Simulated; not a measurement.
# Photoemission of the MXene Hf3C2 with O ends

What would XPS and angle-resolved spectra of the MXene Hf3C2 with O ends look like?

Method: DFT, PBE, plane-wave PAW, default files, scalar-relativistic, in the first sound run; inputs show where later runs differ.

## Step 1: The structure

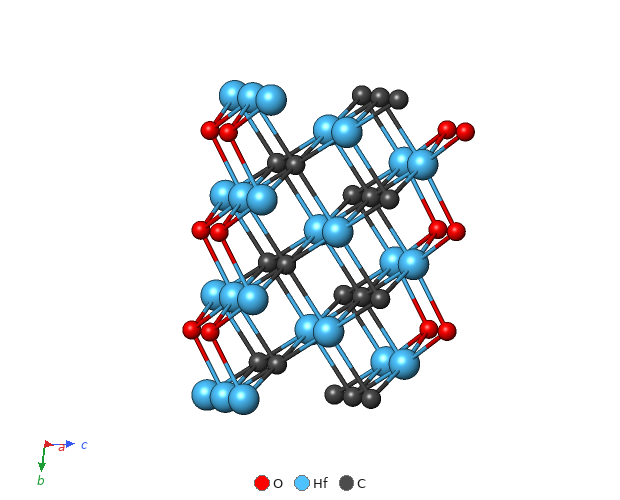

The starting structure, seen from the side, with the c axis across the page (oxygen red, hafnium blue, carbon dark grey). 2×3×1 cells are drawn. Some periodic images of atoms are drawn too.

The cell holds 7 atoms: 2 O, 3 Hf and 2 C. Its edges and angles: a = 3.250 Å, b = 3.250 Å, c = 21.700 Å, α = 90.0°, β = 90.0°, γ = 120.0°. It derives from Hf3C2. How the cell was made: MXene sheet; termination: O; lattice typed at the start. Regions: L1, 1 atom (1 O); L2, 1 atom (1 Hf); L3, 1 atom (1 C); in, 2 atoms (1 Hf and 1 C); rest, 2 atoms (1 Hf and 1 O). Vacuum lies along c.

## Step 2: Relaxing the atoms

The cut or typed positions aren't at rest, and spectra shift with geometry, so the relaxation comes first.

The input, input.yaml:

```yaml
crystal:
  lattice:
    - [3.25, 0.0, 0.0]
    - [-1.625, 2.8145825623, 0.0]
    - [0.0, 0.0, 21.7]
  atoms:
    - { symbol: O, position: [0.666666667, 0.333333333, 0.65437788] }
    - { symbol: Hf, position: [0.333333333, 0.666666667, 0.610599078] }
    - { symbol: C, position: [0.0, 0.0, 0.555299539] }
    - { symbol: Hf, position: [0.666666667, 0.333333333, 0.5] }
    - { symbol: C, position: [0.333333333, 0.666666667, 0.444700461] }
    - { symbol: Hf, position: [0.0, 0.0, 0.389400922] }
    - { symbol: O, position: [0.666666667, 0.333333333, 0.34562212] }
kpoints:
  mp_grid: { grid: [12, 12, 1] }
scf:
  occupations: { method: fermi_dirac, width: 0.05 }
  n_extra_bands: 8
hamiltonian:
  xc: pbe
  pseudopotentials: { kind: paw }
output:
  forces: true
  write_potential: true
  volumetric_format: []
relax:
  f_tol: 0.03
  max_steps: 45
  cell: { fix: [c, alpha, beta] }
```

On the command line:

```bash
$ dft run input.yaml --threads 4 --pin off --max-ram 12288MiB --backend cpu --events-out ev --progress --plain --runs-dir out
```

Numbers of over 12 decimals in the logs are rounded to 6 here.

The program printed:

```text
scf.n_extra_bands = 8 over 49 filled bands (N_el = 98.0): the run solves 57 bands
Engine: dft, aarch64-unknown-linux-gnu
Pseudopotentials: kind: paw
Pseudopotential: O, paw, valence charge 6, recommended cutoff 420 eV (normal), O.paw
Pseudopotential: Hf, paw, valence charge 26, recommended cutoff 420 eV (normal), Hf.paw
Pseudopotential: C, paw, valence charge 4, recommended cutoff 420 eV (normal), C.paw
Functional definition: PBE
  parameter kappa = 0.804
  parameter beta = 0.066725
  exchange = pbe_x(kappa = kappa, mu = beta*pi^2/3)
  correlation = pbe_c(beta = beta)
Crystal: 7 atoms, lattice volume = 198.498 Å³
Basis set: ecut = 420 eV, 3949 PW (Γ), exchange–correlation on 48×48×300 points (8 copies of the dense FFT grid, shifted against one another)
Bands: 57, of which v1, the nominal top of the filled ones, is band 49 counted from 1 (48 counted from 0)
Symmetry: 12 space group operations
Space group: P-3m1 (ITA 164), of the structure as read, at distance tolerance 5.8e-5 Å
k-points: 19 of 144
Non-local potential: O, projectors of the file, l = 0: 2, l = 1: 2, l = 2: 1
Non-local potential: Hf, projectors of the file, l = 0: 3, l = 1: 2, l = 2: 2, l = 3: 3
Non-local potential: C, projectors of the file, l = 0: 2, l = 1: 2, l = 2: 1
PAW form: soft (Blöchl's): semilocal exchange-correlation on the pseudo side does not see the compensation charge
PAW one-centre angular grid: O, 110 points (default); XC on 64 Gauss nodes
PAW one-centre angular grid: Hf, 590 points (default); XC on 64 Gauss nodes
PAW one-centre angular grid: C, 110 points (default); XC on 64 Gauss nodes
Initial density: superposition of atomic densities (neutral atoms: chi_scale 0, normalization atom), corrected by the library's trained network
Initial wavefunctions: pseudopotential atomic-orbital guess
Functional: x = pbe(κ = 0.804, μ = 0.219515), c = pbe(β = 0.066725)
SCF iter   1: F=—  HF=-48807.477162 eV  |F-HF|=—  |Δ(HF+E_count)|=         —  Δρ=4.54e-3  dr2=7.95e-2  ethr=1.77e-3  ⟨swp⟩=7.1  Hψ=4466  notcnv=0  defer=23
preconditioner: auto → LDOS  [metal: Δε(μ)=0.107 eV  Ē_g=17.092 eV  σ=0.050 eV  W_gap=0.43  n_scr=58 (ndim 8)  ℏωp=25.3 eV  f_vac=0.594  D(μ)=0.80/eV (n_scr^D=4)  β→1.0]
SCF iter   2: F=—  HF=-48807.481906 eV  |F-HF|=—  |Δ(HF+E_count)|=   4.74e-3  Δρ=4.01e-3  dr2=4.90e-2  ethr=8.11e-5  ⟨swp⟩=3.2  Hψ=2433  notcnv=0  defer=42
SCF iter   3: F=—  HF=-48807.471324 eV  |F-HF|=—  |Δ(HF+E_count)|=   1.06e-2  Δρ=5.31e-4  dr2=7.90e-4  ethr=5.00e-5  ⟨swp⟩=2.1  Hψ=1853  notcnv=0  defer=42
SCF iter   4: F=—  HF=-48807.471110 eV  |F-HF|=—  |Δ(HF+E_count)|=   2.14e-4  Δρ=1.53e-4  dr2=6.61e-5  ethr=8.06e-7  ⟨swp⟩=2.9  Hψ=2493  notcnv=0  defer=42
SCF iter   5: F=—  HF=-48807.470930 eV  |F-HF|=—  |Δ(HF+E_count)|=   1.79e-4  Δρ=4.79e-5  dr2=2.03e-6  ethr=6.75e-8  ⟨swp⟩=2.1  Hψ=1974  notcnv=0  defer=42
SCF iter   6: F=—  HF=-48807.470938 eV  |F-HF|=—  |Δ(HF+E_count)|=   7.52e-6  Δρ=1.31e-5  dr2=2.49e-7  ethr=2.07e-9  ⟨swp⟩=2.9  Hψ=2538  notcnv=0  defer=42
SCF iter   7: F=-48807.470939 eV  HF=-48807.470939 eV  |F-HF|=4.37e-8  |Δ(HF+E_count)|=   1.14e-6  Δρ=3.45e-6  dr2=1.20e-8  ethr=1.02e-10  ⟨swp⟩=13.8  Hψ=11874  notcnv=0
SCF 1 converged in 7 iterations: F = -48807.470939 eV  dr2 = 1.20e-8
  greatest PAW one-centre occupation: 0.999 electrons in one spin orbital (limit 2), on the Hf atom at site 5 (counted from 0), in its partial waves of l = 0
relax step   1: F+E_penalty+E_count = -48807.47093899 eV  Δ(F+E_penalty+E_count) = +0.000e0 eV  max|allowed force component| = 4.217e0 eV/Å  Δτ_max = 0.0000 Å  P = +11.003 GPa  Ω = 198.498 Å³  fix = [c, alpha, beta]  reactions: c +17.930 GPa  (7 SCF iters, dr2 threshold 1.00e-7 eV, accepted)
Crystal: 7 atoms, lattice volume = 203.837 Å³
Basis set: ecut = 420 eV, 4033 PW (Γ), exchange–correlation on 48×48×300 points (8 copies of the dense FFT grid, shifted against one another)
Initial density: handed on by an earlier stage of this run
Initial wavefunctions: those handed on with the density
iter 1 solved again at ethr=2.77e-4 eV; its pass at ethr=3.10e-3 eV (dr2=2.71e-1 eV) is discarded
SCF iter   1: F=—  HF=-48808.667607 eV  |F-HF|=—  |Δ(HF+E_count)|=         —  Δρ=1.39e-2  dr2=2.74e-1  ethr=2.77e-4  ⟨swp⟩=2.2  Hψ=6060  notcnv=0
preconditioner: auto → LDOS  [insulator: Δε(μ)=0.265 eV  Ē_g=17.035 eV  σ=0.050 eV  W_gap=0.60  n_scr=58 (ndim 8)  ℏωp=24.9 eV  f_vac=0.577  D(μ)=0.43/eV (n_scr^D=4)  ε∞_Penn≈3.1  β→1.0]
SCF iter   2: F=—  HF=-48808.699931 eV  |F-HF|=—  |Δ(HF+E_count)|=   3.23e-2  Δρ=1.13e-2  dr2=3.83e-1  ethr=2.77e-4  ⟨swp⟩=3.9  Hψ=2115  notcnv=0
SCF iter   3: F=—  HF=-48808.640063 eV  |F-HF|=—  |Δ(HF+E_count)|=   5.99e-2  Δρ=4.45e-3  dr2=1.06e-1  ethr=2.77e-4  ⟨swp⟩=3.6  Hψ=1803  notcnv=0  defer=31
SCF iter   4: F=—  HF=-48808.625959 eV  |F-HF|=—  |Δ(HF+E_count)|=   1.41e-2  Δρ=1.59e-3  dr2=5.79e-3  ethr=1.08e-4  ⟨swp⟩=2.4  Hψ=1503  notcnv=0  defer=31
SCF iter   5: F=—  HF=-48808.624529 eV  |F-HF|=—  |Δ(HF+E_count)|=   1.43e-3  Δρ=3.38e-4  dr2=5.12e-4  ethr=5.91e-6  ⟨swp⟩=2.5  Hψ=1771  notcnv=0  defer=31
SCF iter   6: F=—  HF=-48808.624355 eV  |F-HF|=—  |Δ(HF+E_count)|=   1.74e-4  Δρ=1.01e-4  dr2=2.24e-5  ethr=5.22e-7  ⟨swp⟩=2.0  Hψ=1377  notcnv=0  defer=31
SCF iter   7: F=—  HF=-48808.624358 eV  |F-HF|=—  |Δ(HF+E_count)|=   3.19e-6  Δρ=3.04e-5  dr2=9.13e-7  ethr=2.29e-8  ⟨swp⟩=2.2  Hψ=1909  notcnv=0  defer=31
SCF iter   8: F=-48808.624359 eV  HF=-48808.624359 eV  |F-HF|=1.06e-7  |Δ(HF+E_count)|=   7.21e-7  Δρ=1.05e-5  dr2=1.07e-7  ethr=7.14e-10  ⟨swp⟩=11.1  Hψ=10280  notcnv=0
SCF 2 converged in 8 iterations: F = -48808.624359 eV  dr2 = 1.07e-7
  Residual-converged pass: ⟨swp⟩=1.0  Hψ=1159  notcnv=0  max |occ|·‖R‖ = 7.0e-9 eV (tolerance 1.0e-8 eV)  dr2=1.07e-7  dr2_onsite=6.47e-8  max |Δocc| = 1.1e-11
relax step   2: F+E_penalty+E_count = -48808.62435918 eV  Δ(F+E_penalty+E_count) = -1.153e0 eV  max|allowed force component| = 1.040e0 eV/Å  Δτ_max = 0.1944 Å  P = +3.810 GPa  Ω = 203.837 Å³  energy of the carried Pulay correction = -7.226e-3 eV  fix = [c, alpha, beta]  reactions: c +7.890 GPa  (8 SCF iters, dr2 threshold 7.00e-7 eV, accepted)
Crystal: 7 atoms, lattice volume = 198.278 Å³
iter 1 solved again at ethr=7.05e-4 eV; its pass at ethr=3.10e-3 eV (dr2=6.91e-1 eV) is discarded
SCF iter   1: F=—  HF=-48809.039218 eV  |F-HF|=—  |Δ(HF+E_count)|=         —  Δρ=1.40e-2  dr2=6.96e-1  ethr=7.05e-4  ⟨swp⟩=1.8  Hψ=5479  notcnv=0
preconditioner: auto → LDOS  [metal: Δε(μ)=0.064 eV  Ē_g=16.998 eV  σ=0.050 eV  W_gap=0.31  n_scr=58 (ndim 8)  ℏωp=25.3 eV  f_vac=0.563  D(μ)=0.93/eV (n_scr^D=6)  β→1.0]
[...]
SCF iter   5: F=—  HF=-48808.889676 eV  |F-HF|=—  |Δ(HF+E_count)|=   1.92e-4  Δρ=1.66e-4  dr2=1.29e-4  ethr=5.13e-7  ⟨swp⟩=2.3  Hψ=1983  notcnv=0  defer=39
SCF iter   6: F=—  HF=-48808.889651 eV  |F-HF|=—  |Δ(HF+E_count)|=   2.53e-5  Δρ=3.21e-5  dr2=1.96e-6  ethr=1.32e-7  ⟨swp⟩=2.2  Hψ=1887  notcnv=0  defer=39
SCF iter   7: F=-48808.889652 eV  HF=-48808.889652 eV  |F-HF|=1.13e-7  |Δ(HF+E_count)|=   1.59e-6  Δρ=1.27e-5  dr2=3.39e-7  ethr=7.14e-10  ⟨swp⟩=13.2  Hψ=12807  notcnv=0
SCF 3 converged in 7 iterations: F = -48808.889652 eV  dr2 = 3.39e-7
relax step   3: F+E_penalty+E_count = -48808.88965205 eV  Δ(F+E_penalty+E_count) = -2.653e-1 eV  max|allowed force component| = 4.806e-1 eV/Å  Δτ_max = 0.1984 Å  P = +2.350 GPa  Ω = 198.278 Å³  energy of the carried Pulay correction = +3.029e-4 eV  fix = [c, alpha, beta]  reactions: c +1.965 GPa  (7 SCF iters, dr2 threshold 7.00e-7 eV, accepted)
[...]
relax step   4: F+E_penalty+E_count = -48808.92499101 eV  Δ(F+E_penalty+E_count) = -3.534e-2 eV  max|allowed force component| = 3.446e-1 eV/Å  Δτ_max = 0.0184 Å  P = +0.086 GPa  Ω = 201.578 Å³  energy of the carried Pulay correction = -4.192e-3 eV  fix = [c, alpha, beta]  reactions: c +0.246 GPa  (6 SCF iters, dr2 threshold 7.00e-7 eV, accepted)
[...]
relax step   5: F+E_penalty+E_count = -48808.93220177 eV  Δ(F+E_penalty+E_count) = -7.211e-3 eV  max|allowed force component| = 4.028e-2 eV/Å  Δτ_max = 0.0172 Å  P = +0.038 GPa  Ω = 201.656 Å³  energy of the carried Pulay correction = -4.297e-3 eV  fix = [c, alpha, beta]  reactions: c +0.089 GPa  (5 SCF iters, dr2 threshold 7.00e-7 eV, accepted)
[...]
relax step   6: F+E_penalty+E_count = -48808.93223615 eV  Δ(F+E_penalty+E_count) = -3.438e-5 eV  max|allowed force component| = 5.986e-2 eV/Å  Δτ_max = 0.0055 Å  P = -0.011 GPa  Ω = 201.663 Å³  energy of the carried Pulay correction = -4.307e-3 eV  fix = [c, alpha, beta]  reactions: c -0.080 GPa  (5 SCF iters, dr2 threshold 1.01e-7 eV, accepted)
[...]
relax step   7: F+E_penalty+E_count = -48808.93235911 eV  Δ(F+E_penalty+E_count) = -1.230e-4 eV  max|allowed force component| = 2.148e-3 eV/Å  Δτ_max = 0.0027 Å  P = -0.001 GPa  Ω = 201.677 Å³  energy of the carried Pulay correction = -4.325e-3 eV  fix = [c, alpha, beta]  reactions: c -0.004 GPa  (5 SCF iters, dr2 threshold 2.24e-7 eV, accepted)
Initial wavefunctions: pseudopotential atomic-orbital guess (no wavefunctions were taken with the density)
iter 1 solved again at ethr=5.26e-7 eV; its pass at ethr=3.10e-3 eV (dr2=5.15e-4 eV) is discarded
SCF iter   1: F=—  HF=-48808.936352 eV  |F-HF|=—  |Δ(HF+E_count)|=         —  Δρ=8.54e-5  dr2=1.77e-6  ethr=5.26e-7  ⟨swp⟩=4.1  Hψ=7734  notcnv=0
SCF iter   2: F=—  HF=-48808.936651 eV  |F-HF|=—  |Δ(HF+E_count)|=   2.99e-4  Δρ=4.33e-5  dr2=3.18e-6  ethr=1.81e-9  ⟨swp⟩=3.6  Hψ=2987  notcnv=0
SCF iter   3: F=—  HF=-48808.936649 eV  |F-HF|=—  |Δ(HF+E_count)|=   1.41e-6  Δρ=1.64e-5  dr2=6.81e-7  ethr=1.81e-9  ⟨swp⟩=2.1  Hψ=2027  notcnv=0
SCF iter   4: F=—  HF=-48808.936649 eV  |F-HF|=—  |Δ(HF+E_count)|=   1.81e-7  Δρ=3.19e-6  dr2=3.40e-8  ethr=6.95e-10  ⟨swp⟩=2.0  Hψ=1917  notcnv=0
SCF iter   5: F=—  HF=-48808.936649 eV  |F-HF|=—  |Δ(HF+E_count)|=   3.80e-8  Δρ=7.46e-7  dr2=1.06e-9  ethr=3.47e-11  ⟨swp⟩=3.1  Hψ=2181  notcnv=0
SCF iter   6: F=—  HF=-48808.936649 eV  |F-HF|=—  |Δ(HF+E_count)|=   4.99e-8  Δρ=2.42e-7  dr2=5.99e-11  ethr=1.00e-12  ⟨swp⟩=11.6  Hψ=9868  notcnv=0
SCF iter   7: F=-48808.936649 eV  HF=-48808.936649 eV  |F-HF|=2.91e-10  |Δ(HF+E_count)|=   1.58e-8  Δρ=6.06e-8  dr2=4.86e-12  ethr=1.00e-12  ⟨swp⟩=8.3  Hψ=6825  notcnv=0
SCF 8 converged in 7 iterations: F = -48808.936649 eV  dr2 = 4.86e-12
relax step   8: F+E_penalty+E_count = -48808.93664931 eV  Δ(F+E_penalty+E_count) = -4.290e-3 eV  max|allowed force component| = 2.398e-3 eV/Å  Δτ_max = 0.0000 Å  P = +0.016 GPa  Ω = 201.677 Å³  fix = [c, alpha, beta]  reactions: c -0.003 GPa  stress off target by 2.50e-2 GPa on what of the cell is left free  SCF on the basis re-selected at this cell (its energy is not comparable with the rows above)  (7 SCF iters)
basis re-selected at this cell: Δ(F+E_penalty+E_count) = -4.290e-3 eV, ΔP = +0.017 GPa vs the last step (what re-selecting the basis moved, of the pressure what is left beyond the Pulay correction that the steps carried, after the strain that the cell walked since its last selection, with what the two solves' SCF thresholds leave and, on support functions, any second-order correction that the steps lacked; it is no m [...]
WARN: The output density's exchange-correlation potential varies sharply where the density is thin. Do not read a vacuum level from v_tot or v_xc, or from such a field of the output density. On a cell that repeats whose density bears no net charge and no dipole along the vacuum's axis use v_es (v_loc + v_h of the components); under efield.dipole_correction with no amplitude use v_es + v_field, which holds any externa [...]
SCF converged after 7 iterations
Free energy (F): -48808.936649 eV
Harris-Foulkes:  -48808.936649 eV  (|F-HF|=2.91e-10)
Internal energy: -48808.930885 eV  (E = F + TS)
E sigma→0 (E₀):  -48808.933767 eV
Entropy (-TS):   -0.005765 eV (-0.824 meV/atom)
Fermi energy:    4.859967 eV
--- Per-component energies (eV) ---
  E_band       = -1129.045876
  E_kinetic    = 1792.152757
  E_local      = -142405.653366  (includes V_loc(G=0)·N_el)
  E_nonlocal   = -3581.234080
  E_hartree    = 69993.127414
  E_xc         = -1144.629153
  E_vxc        = -1107.215968  (∫ρ·V_xc dr)
  E_paw        = -21296.296635  (= ΣΔE_a)
  E_vpaw       = 4186.644827  (= ΣTr[D̂ρ^β])
  E_aug_tail   = 0.004902  (compensation charges beyond the density's cutoff)
  E_ewald      = 47833.597275
  E_smearing   = -0.005765  (= −TS)
  E_closure    = 0.000000  (closes the sum)
  Σ components = -48808.936649   (vs F -48808.936649, Δ=0.00e0)
--- Forces (eV/Å), atoms counted from 1 ---
  atom   1  O      0.00000000    -0.00000000     0.00069796
  atom   2  Hf     0.00000000    -0.00000000    -0.00239834
  atom   3  C     -0.00000000    -0.00000000     0.00213916
  atom   4  Hf     0.00000000     0.00000000     0.00000000
  atom   5  C      0.00000000     0.00000000    -0.00213916
  atom   6  Hf     0.00000000     0.00000000     0.00239834
  atom   7  O     -0.00000000     0.00000000    -0.00069796
  max |Σ_I F_I| component: 3.70e-17 eV/Å
--- Stress (GPa, compression-positive) ---
        0.024983      -0.000000      -0.000000
        0.000000       0.024983       0.000000
       -0.000000       0.000000      -0.002874
  P = ⅓ Tr σ = 0.0157 GPa (0.157 kbar)
--- Band table (eV; the first three rows and the last of 19) ---
  k-point 0: bands = [... 45 lower, 3.0196, 4.1911, 5.1387, 5.1387, 6.6962, 6.6962, 6.7195, 7.6438, ... 4 higher]
  k-point 1: bands = [... 45 lower, 3.0211, 4.3061, 4.4118, 4.7846, 6.4316, 7.0331, 7.1260, 7.7502, ... 4 higher]
  k-point 2: bands = [... 45 lower, 2.9967, 3.2472, 4.1399, 4.2634, 5.9356, 7.4280, 7.4614, 7.8784, ... 4 higher]
  k-point 18: bands = [... 45 lower, 1.7261, 2.3647, 2.3647, 2.5924, 7.6150, 7.6150, 8.3246, 8.3246, ... 4 higher]
--- Relaxed structure (7 steps of the walk, 7 accepted, 1 SCFs on fresh bases) ---
  F+E_penalty+E_count = -48808.93664931 eV   max|allowed force component| = 2.398e-3 eV/Å   (the final SCF, on the basis selected at the relaxed cell)
  cell:  # Å, volume = 201.6770 Å³
    - [3.275917, 0, 0]
    - [-1.637959, 2.837028, 0]
    - [0, 0, 21.7]
  atoms:
    - { symbol: O, position: [0.666667, 0.333333, 0.669144] }
    - { symbol: Hf, position: [0.333333, 0.666667, 0.625939] }
    - { symbol: C, position: [1.3073451412698987e-17, -2.7098487106452197e-17, 0.562235] }
    - { symbol: Hf, position: [0.666667, 0.333333, 0.500000] }
    - { symbol: C, position: [0.333333, 0.666667, 0.437765] }
    - { symbol: Hf, position: [9.895665306707772e-18, -3.3454059318434627e-17, 0.374061] }
    - { symbol: O, position: [0.666667, 0.333333, 0.330856] }
```

It took 26 s on 4 threads of Arm Neoverse V1, shared host; peak memory 0.85 GiB.

The steps of the relaxation:

```csv
step,energy less that of the first step (eV),largest force component (eV/Å),pressure (GPa),volume (Å³)
1,0.0000,4.2168,11.00,198.50
2,-1.1534,1.0396,3.81,203.84
3,-1.4187,0.4806,2.35,198.28
4,-1.4541,0.3446,0.09,201.58
5,-1.4613,0.0403,0.04,201.66
6,-1.4613,0.0599,-0.01,201.66
7,-1.4614,0.0021,0.00,201.68
8*,-1.4657,0.0024,0.02,201.68
```

Relaxation steps marked * repeat the geometry before them on a plane-wave basis chosen anew for their cell, so energy and pressure can jump there.

Forces are held to the 12 operations that the run works with; a distortion that breaks them can't arise in this run.

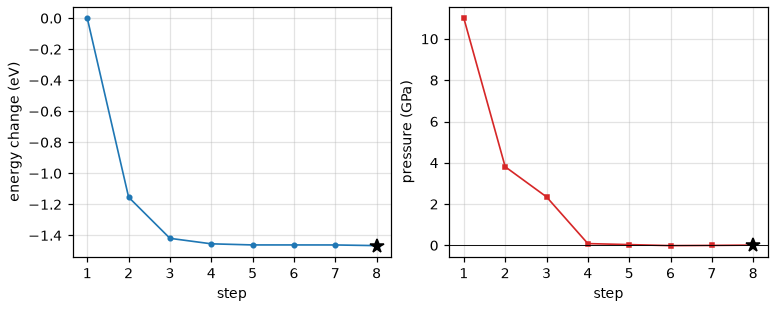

Energy and pressure along the relaxation. Stars mark steps on a basis chosen anew.

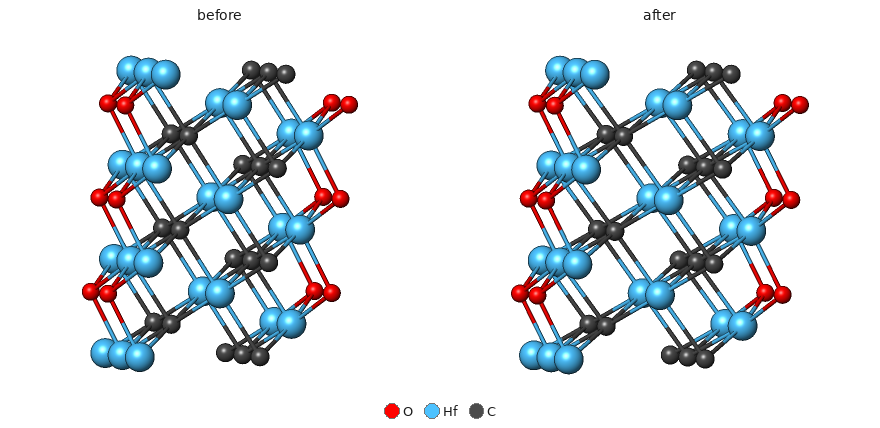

The structure before and after the relaxation, drawn at the same scale.

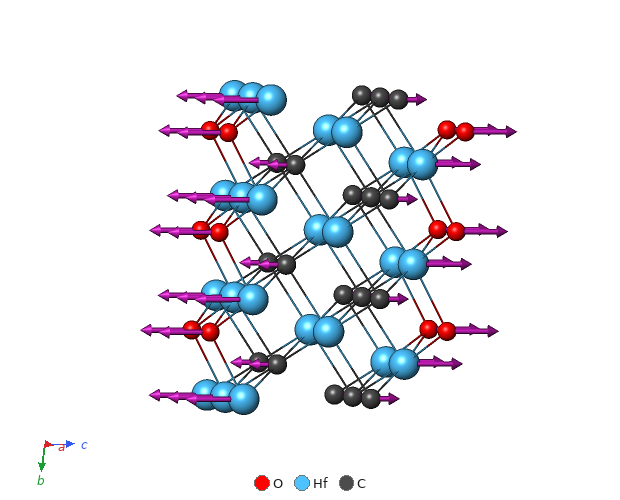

Displacements in the relaxation, exaggerated, measured against the changing cell; the longest in the cell stands for 0.33 Å. 2×3×1 cells are drawn. Some periodic images of atoms are drawn too.

```csv
cell as run,before,after,change
a (Å),3.250,3.276,+0.8 %
b (Å),3.250,3.276,+0.8 %
```

The atoms that moved most (Å, along periodic axes as changes of fractional coordinates times the final cell, across vacuum about the mean position):

```csv
atom,dx,dy,dz,length
Hf2,0.000,0.000,0.333,0.333
Hf6,0.000,0.000,-0.333,0.333
O1,0.000,0.000,0.320,0.320
O7,0.000,0.000,-0.320,0.320
C3,0.000,0.000,0.150,0.150
C5,0.000,0.000,-0.150,0.150
```

Numbers from this step:

| Item | Value |
| --- | --- |
| free energy | -48808.9366 eV |
| energy at zero smearing | -48808.9338 eV |
| smearing term TS | 0.005765 eV |
| Fermi energy | 4.860 eV |
| symmetry operations | 12 |
| pressure | 0.01570 GPa |
| work function, upper face | 5.156 eV |
| work function, lower face | 5.156 eV |

The relaxation ends with a largest force component of 0.0024 eV/Å.

(Continued in part 2 of 4.)

[Logs are printed without paths, hosts, clocks, repeated set-up lines and the standing remarks that a program may print on its own settings, such as how far it seeks lower states.]

[Hosts, paths, dates, database ids (printed as entryN), source tags and the programs' standing remarks are cut or masked in the printed files.]

[Maps of the electrostatic potential energy from the program leave out the sawtooth potential of an applied field or a dipole correction, so their vacuum need not be flat; work functions include it.]
